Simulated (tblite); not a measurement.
## Geometry relaxation, with input and output: CH$_{3}$ClGeNSb (part 2 of 2)

Continued. System: CH$_{3}$ClGeNSb. Method: GFN2-xTB, R-SCC, ddPCM solvent (tblite 0.8.0). The geometry: force field.

Geometry of the input (Å):
```
N  -2.8448  -0.5608  0.7143
C  -1.8017  -0.3661  1.0418
Sb 0.1690  -0.0825  1.6470
Ge 1.1263  -0.2427  -0.7913
Cl -0.1538  1.0090  -2.0772
H  0.0573  1.6819  1.5359
H  0.9704  -1.7202  -1.2662
H  2.5694  0.2242  -0.8601
```

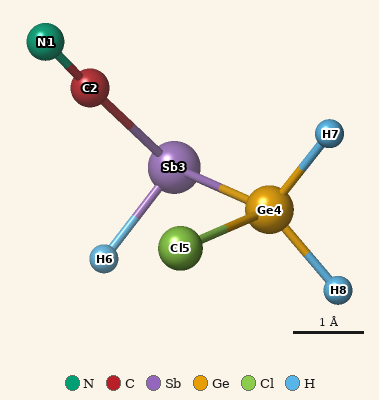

Figure 1. The geometry at step 49 of the log (ball-and-stick view, seen at a tilt; atoms are numbered from 1 in the order of the input).

## Trajectory as extended XYZ, continued
```
8
Properties=species:S:1:pos:R:3:forces:R:3 step=34 energy=-416.11427
N    -2.7994   -0.5183    0.6314   -0.0014  -0.0102  -0.0060
C    -1.7376   -0.3309    1.0196    0.0065   0.0133  -0.0060
Sb    0.2062   -0.0438    1.7909    0.0013   0.0027   0.0011
Ge    1.0564   -0.2544   -0.6776   -0.0118  -0.0198  -0.0024
Cl   -0.1134    0.9321   -2.0017    0.0066   0.0060   0.0003
H    -0.0219    1.6178    1.4962    0.0016   0.0050   0.0140
H     1.0077   -1.6377   -1.3340    0.0018  -0.0072   0.0069
H     2.4942    0.1779   -0.9805   -0.0046   0.0100  -0.0079
8
Properties=species:S:1:pos:R:3:forces:R:3 step=37 energy=-416.11451
N    -2.7946   -0.5213    0.6224   -0.0318  -0.0069  -0.0153
C    -1.7364   -0.3268    1.0161    0.0448   0.0049   0.0084
Sb    0.2064   -0.0434    1.7937   -0.0109   0.0244  -0.0112
Ge    1.0566   -0.2579   -0.6757   -0.0314  -0.0019   0.0033
Cl   -0.1156    0.9327   -1.9957    0.0053  -0.0047   0.0027
H    -0.0190    1.6211    1.4992    0.0076  -0.0158   0.0157
H     1.0049   -1.6421   -1.3300    0.0042  -0.0018   0.0028
H     2.4897    0.1805   -0.9858    0.0122   0.0020  -0.0063
8
Properties=species:S:1:pos:R:3:forces:R:3 step=39 energy=-416.11464
N    -2.7900   -0.5239    0.6136    0.0023   0.0042  -0.0046
C    -1.7336   -0.3237    1.0102    0.0075  -0.0080   0.0031
Sb    0.2060   -0.0416    1.7958   -0.0101   0.0145  -0.0065
Ge    1.0549   -0.2594   -0.6730   -0.0030   0.0095   0.0025
Cl   -0.1200    0.9324   -1.9884   -0.0022  -0.0038  -0.0061
H    -0.0145    1.6222    1.5011    0.0050  -0.0057   0.0129
H     1.0019   -1.6445   -1.3247    0.0026  -0.0032  -0.0021
H     2.4873    0.1814   -0.9904   -0.0022  -0.0076   0.0009
8
Properties=species:S:1:pos:R:3:forces:R:3 step=41 energy=-416.11467
N    -2.7891   -0.5239    0.6123    0.0132   0.0048  -0.0010
C    -1.7327   -0.3238    1.0092   -0.0122  -0.0070  -0.0029
Sb    0.2055   -0.0405    1.7957    0.0010  -0.0012   0.0032
Ge    1.0543   -0.2591   -0.6726    0.0044   0.0027  -0.0018
Cl   -0.1210    0.9322   -1.9877   -0.0037  -0.0018  -0.0089
H    -0.0137    1.6219    1.5020    0.0010   0.0079   0.0089
H     1.0017   -1.6449   -1.3240    0.0013   0.0016   0.0006
H     2.4871    0.1808   -0.9908   -0.0050  -0.0070   0.0019
8
Properties=species:S:1:pos:R:3:forces:R:3 step=44 energy=-416.11473
N    -2.7869   -0.5236    0.6084   -0.0118  -0.0026  -0.0074
C    -1.7319   -0.3244    1.0089    0.0063   0.0050  -0.0003
Sb    0.2049   -0.0390    1.7966    0.0130  -0.0112   0.0075
Ge    1.0538   -0.2592   -0.6722   -0.0098  -0.0028  -0.0034
Cl   -0.1220    0.9314   -1.9883   -0.0011  -0.0052  -0.0053
H    -0.0127    1.6237    1.5061   -0.0032   0.0102   0.0032
H     1.0016   -1.6460   -1.3231   -0.0009   0.0083   0.0051
H     2.4853    0.1798   -0.9921    0.0076  -0.0018   0.0006
8
Properties=species:S:1:pos:R:3:forces:R:3 step=46 energy=-416.11478
N    -2.7845   -0.5237    0.6031   -0.0143  -0.0039  -0.0068
C    -1.7310   -0.3244    1.0073    0.0159   0.0112   0.0038
Sb    0.2052   -0.0383    1.7982    0.0062  -0.0046  -0.0004
Ge    1.0525   -0.2591   -0.6718   -0.0083   0.0028   0.0011
Cl   -0.1241    0.9300   -1.9887    0.0003  -0.0067  -0.0035
H    -0.0109    1.6265    1.5107   -0.0043  -0.0033   0.0015
H     1.0010   -1.6463   -1.3209   -0.0046   0.0030   0.0031
H     2.4839    0.1783   -0.9937    0.0092   0.0016   0.0011
8
Properties=species:S:1:pos:R:3:forces:R:3 step=49 energy=-416.11481
N    -2.7844   -0.5240    0.6024    0.0157   0.0029   0.0029
C    -1.7305   -0.3238    1.0061   -0.0088   0.0041  -0.0010
Sb    0.2061   -0.0388    1.7981   -0.0037   0.0007  -0.0026
Ge    1.0512   -0.2579   -0.6720    0.0084   0.0024   0.0001
Cl   -0.1251    0.9288   -1.9904   -0.0002  -0.0031  -0.0050
H    -0.0105    1.6268    1.5125   -0.0031  -0.0076   0.0023
H     1.0005   -1.6455   -1.3195   -0.0061  -0.0018   0.0017
H     2.4847    0.1771   -0.9929   -0.0020   0.0023   0.0017
8
Properties=species:S:1:pos:R:3:forces:R:3 step=51 energy=-416.11485
N    -2.7827   -0.5239    0.6004    0.0233   0.0075   0.0068
C    -1.7296   -0.3219    1.0054   -0.0198  -0.0045  -0.0058
Sb    0.2066   -0.0391    1.7981   -0.0046   0.0003   0.0023
Ge    1.0507   -0.2566   -0.6720    0.0114  -0.0030  -0.0056
Cl   -0.1260    0.9266   -1.9930    0.0014  -0.0005  -0.0033
H    -0.0109    1.6264    1.5156   -0.0010  -0.0027   0.0011
H     0.9989   -1.6453   -1.3179   -0.0039   0.0004   0.0043
H     2.4852    0.1765   -0.9925   -0.0068   0.0026   0.0003
8
Properties=species:S:1:pos:R:3:forces:R:3 step=54 energy=-416.11487
N    -2.7796   -0.5234    0.5957   -0.0050   0.0037  -0.0005
C    -1.7286   -0.3204    1.0051    0.0041  -0.0029  -0.0016
Sb    0.2067   -0.0388    1.7993    0.0006  -0.0009   0.0010
Ge    1.0509   -0.2567   -0.6716   -0.0011  -0.0001  -0.0006
Cl   -0.1272    0.9245   -1.9938    0.0029  -0.0009  -0.0006
H    -0.0110    1.6268    1.5192    0.0000  -0.0007  -0.0007
H     0.9967   -1.6459   -1.3157   -0.0008  -0.0005   0.0043
H     2.4842    0.1766   -0.9939   -0.0007   0.0023  -0.0015
8
Properties=species:S:1:pos:R:3:forces:R:3 step=56 energy=-416.11488
N    -2.7792   -0.5227    0.5947   -0.0090   0.0019  -0.0022
C    -1.7283   -0.3206    1.0046    0.0081  -0.0001   0.0006
Sb    0.2066   -0.0388    1.7998    0.0019  -0.0016  -0.0029
Ge    1.0510   -0.2568   -0.6715   -0.0033   0.0031   0.0065
Cl   -0.1272    0.9241   -1.9937    0.0012   0.0000  -0.0017
H    -0.0109    1.6268    1.5195   -0.0004  -0.0009  -0.0006
H     0.9961   -1.6461   -1.3147    0.0001  -0.0038   0.0019
H     2.4839    0.1770   -0.9944    0.0016   0.0015  -0.0017
8
Properties=species:S:1:pos:R:3:forces:R:3 step=59 energy=-416.11489
N    -2.7792   -0.5204    0.5942    0.0021   0.0015  -0.0002
C    -1.7273   -0.3211    1.0032   -0.0041   0.0013   0.0007
Sb    0.2071   -0.0397    1.7998    0.0002  -0.0019  -0.0029
Ge    1.0508   -0.2559   -0.6714    0.0001   0.0013   0.0052
Cl   -0.1264    0.9227   -1.9961   -0.0014   0.0019  -0.0015
H    -0.0113    1.6260    1.5209   -0.0006   0.0002  -0.0003
H     0.9949   -1.6464   -1.3117    0.0027  -0.0033   0.0007
H     2.4837    0.1777   -0.9947    0.0010  -0.0011  -0.0018
8
Properties=species:S:1:pos:R:3:forces:R:3 step=61 energy=-416.11490
N    -2.7792   -0.5202    0.5941    0.0004   0.0013  -0.0005
C    -1.7274   -0.3210    1.0032   -0.0025   0.0014   0.0007
Sb    0.2071   -0.0399    1.7996   -0.0010  -0.0004   0.0005
Ge    1.0508   -0.2558   -0.6712    0.0008  -0.0004  -0.0021
Cl   -0.1263    0.9226   -1.9965   -0.0003   0.0004   0.0005
H    -0.0114    1.6259    1.5212   -0.0002  -0.0007  -0.0002
H     0.9949   -1.6467   -1.3114    0.0027   0.0000   0.0022
H     2.4837    0.1778   -0.9949    0.0001  -0.0015  -0.0011
```

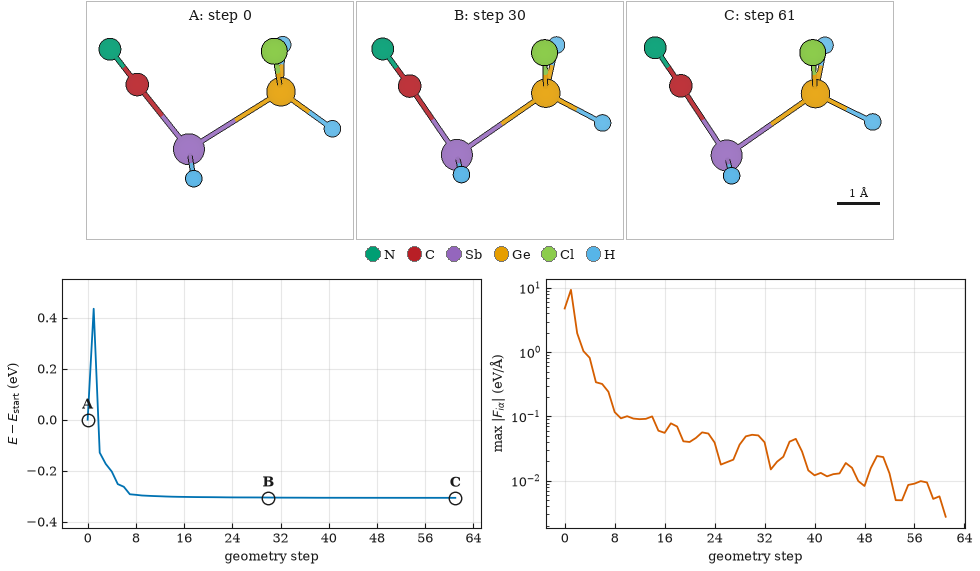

Figure 2. Frames of the relaxation (ball-and-stick view, seen at a tilt) above the curves, on which the letters mark them (steps are counted from 0).

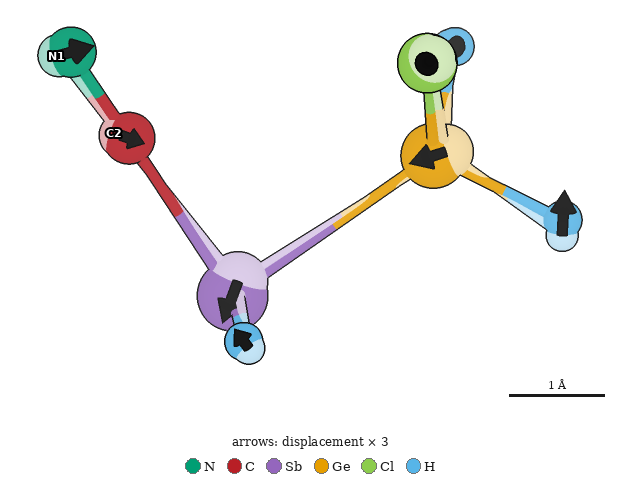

Figure 3. Start (faint) and end (solid) with the displacements as black arrows, magnified 3 times (ball-and-stick view, seen at a tilt). The two geometries are laid on each other by the best rigid fit. The largest move after the best rigid fit is that of H8, 0.17 Å. By element the largest moves are H 0.17 Å, Sb 0.16 Å, Ge 0.14 Å, N 0.14 Å, Cl 0.12 Å, C 0.09 Å. Among the contacts that change: Ge4–Cl5 2.204 → 2.129 Å, Sb3–H6 1.771 → 1.703 Å, N1–C2 1.111 → 1.146 Å, C2–Sb3 2.081 → 2.111 Å. Among the angles that change: H7–Ge4–H8 111.9° → 101.7°, Sb3–Ge4–H7 107.7° → 117.2°, C2–Sb3–Ge4 93.8° → 85.9°. Over 61 geometry steps the energy falls by 0.306 eV. Largest force component: 4.8 eV/Å at the start, 0.0027 eV/Å at the end. (Atoms are counted from 1 in the order of the input.)

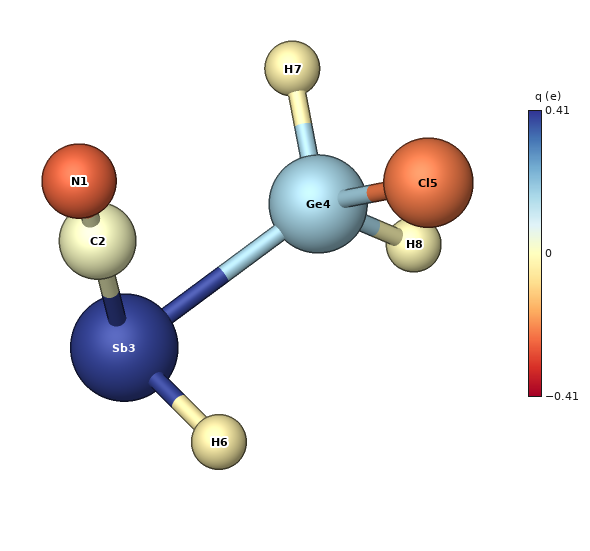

Figure 4. Mulliken charges, as the colour of each atom (ball-and-stick view, seen at a tilt; atoms are numbered from 1 in the order of the input). By element: N −0.25, C +0.01, Sb +0.39, Ge +0.17, Cl −0.23 and H −0.04 to −0.02 e.

## Results in brief

| quantity | value |
| --- | --- |
| outcome | converged |
| total energy | −15.291940 hartree |
| largest force | 0.004 eV/Å |
| dipole moment | 6.63 D |
| hardware | 1 thread of Intel Xeon (Granite Rapids), 192 GiB of memory available, shared host |
| wall time | 12 s |
| peak memory | 0.11 GiB |

Settings noted for this run: fmax.
